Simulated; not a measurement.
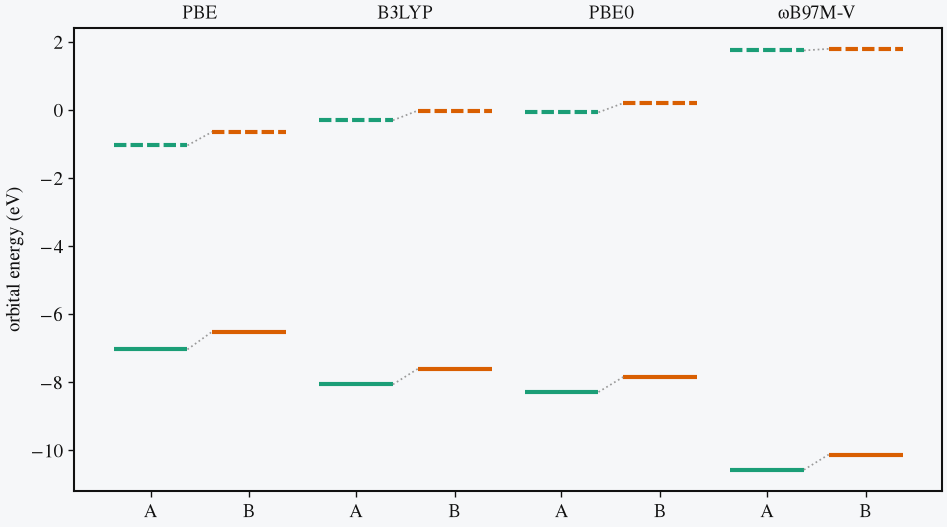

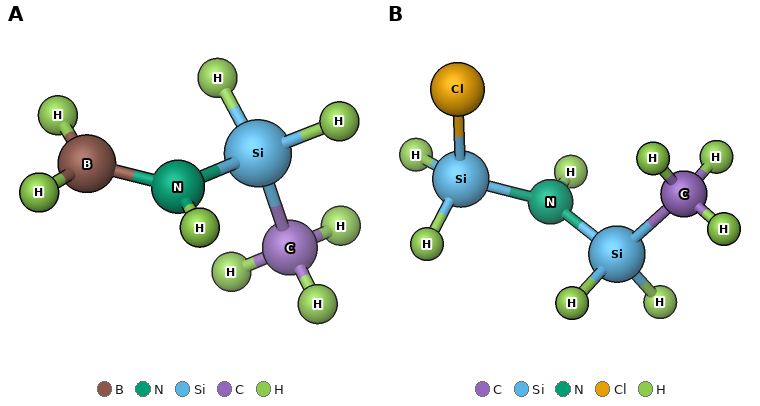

One change: A, CH₈BNSi (SMILES BN[SiH2]C), becomes B, CH₈ClNSi₂ (SMILES C[SiH2]N[SiH2]Cl). BH₂ on N is replaced by SiH₂Cl (bound through Si). HOMO (solid) and LUMO (dashed) computed in def2-TZVPP at PBE0-D4/def2-TZVP geometries, both minima by their frequencies, gas phase. Empty levels above zero depend strongly on the basis.

What does the change do to HOMO and LUMO?

Answer. PBE: the HOMO rises by 0.52 eV, the LUMO rises by 0.40 eV, and the separation goes from 5.99 to 5.87 eV. B3LYP: the HOMO rises by 0.45 eV, the LUMO rises by 0.28 eV, and the separation goes from 7.76 to 7.59 eV. PBE0: the HOMO rises by 0.44 eV, the LUMO rises by 0.27 eV, and the separation goes from 8.22 to 8.05 eV. ωB97M-V: the HOMO rises by 0.45 eV, the LUMO rises by 0.05 eV, and the separation goes from 12.32 to 11.92 eV.

Do the functionals agree on the effect?

Answer. They agree on the direction for both levels; the HOMO shift lies between 0.44 and 0.52 eV and the LUMO shift between 0.05 and 0.40 eV, while the separations themselves differ by up to 6.3 eV between functionals.

Known limits of this run: one conformer of each flexible molecule.
